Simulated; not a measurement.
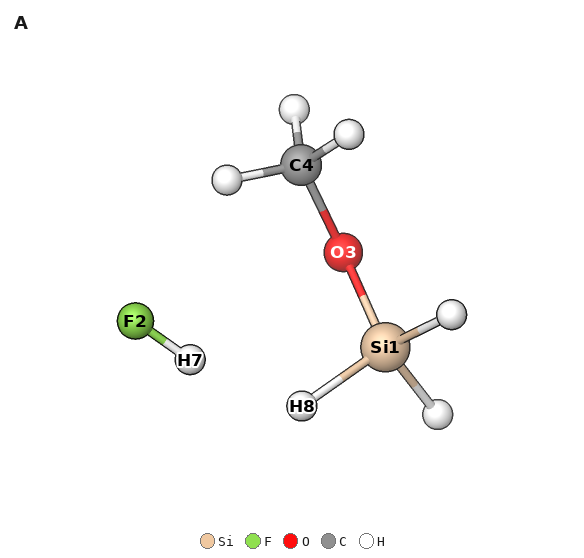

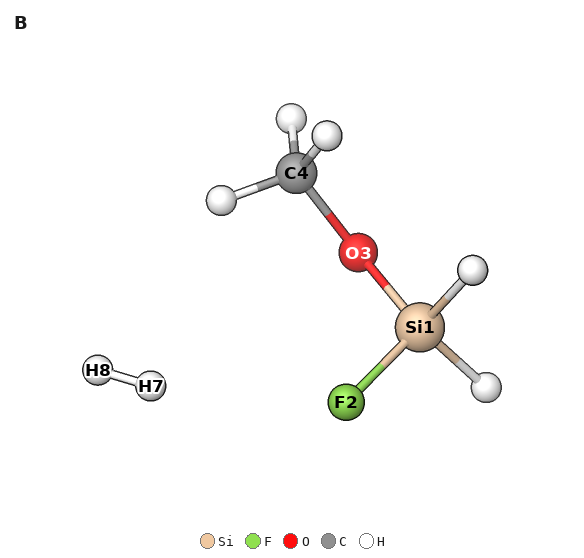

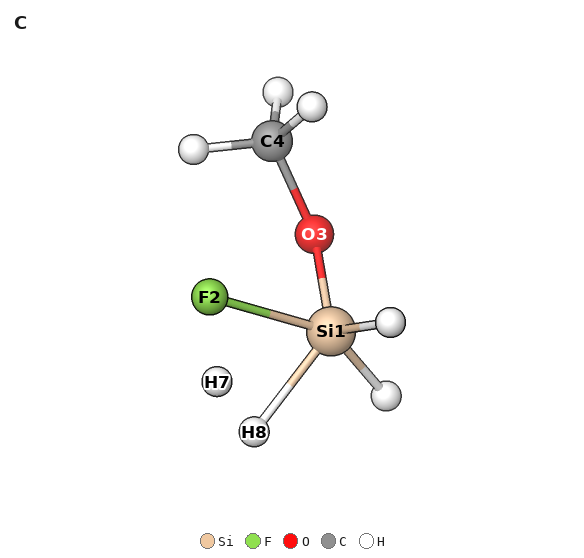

Three stationary points along one reaction path, in mixed order. Sticks follow a distance rule, so a partial bond may show as a full stick or not at all. Charge 0, singlet. Geometries: PBE0-D4/def2-TZVP; all other levels are single points on them, and energies count from the start as drawn. Program: an electronic-structure code. In CBS estimates cores are frozen, and CCSD(T) − MP2 is taken in the smaller basis.

> Which panel shows the transition state?

C.

> Which bonds form and which break from B to A?

Formed: Si1–H8, F2–H7; broken: Si1–F2, H7–H8. At the saddle point Si1···H8 is 1.70 Å, F2···H7 is 1.19 Å, Si1···F2 is 1.99 Å, H7···H8 is 0.98 Å.

Give the electronic barrier and the reaction energy from B to A in kJ/mol (no zero-point energy) with CCSD(T)/CBS (MP2 limit from def2-TZVPP and def2-QZVPP plus CCSD(T) − MP2); BHLYP-D4/def2-TZVPP; r2SCAN0-D4/def2-TZVPP; direct RPA on PBE orbitals (frozen core)/def2-TZVPP; CAM-B3LYP-D4/def2-TZVPP; B2PLYP (frozen core)/def2-TZVPP.

| level | barrier | reaction energy |
| --- | --- | --- |
| CCSD(T)/CBS (MP2 limit from def2-TZVPP and def2-QZVPP plus CCSD(T) − MP2) | 257.3 | +128.6 |
| BHLYP-D4/def2-TZVPP | 269.9 | +130.1 |
| r2SCAN0-D4/def2-TZVPP | 244.5 | +128.6 |
| direct RPA on PBE orbitals (frozen core)/def2-TZVPP | 256.5 | +126.6 |
| CAM-B3LYP-D4/def2-TZVPP | 249.5 | +128.9 |
| B2PLYP (frozen core)/def2-TZVPP | 255.2 | +129.6 |

Timing: 15 of the runs behind this (inputs of 11 atoms) took 1.8 to 3.8 s of wall time each (median 3.2 s), on 4 threads of Arm Neoverse V1. Among them: BHLYP-D4/def2-TZVPP (3 runs), 1.8 to 1.9 s each; CAM-B3LYP-D4/def2-TZVPP (3 runs), 2 to 2.2 s each; r2SCAN0-D4/def2-TZVPP (3 runs), 3.2 s each. Each time covers all that its run computed. The hosts were shared, so the times are rough. The program was a development build.
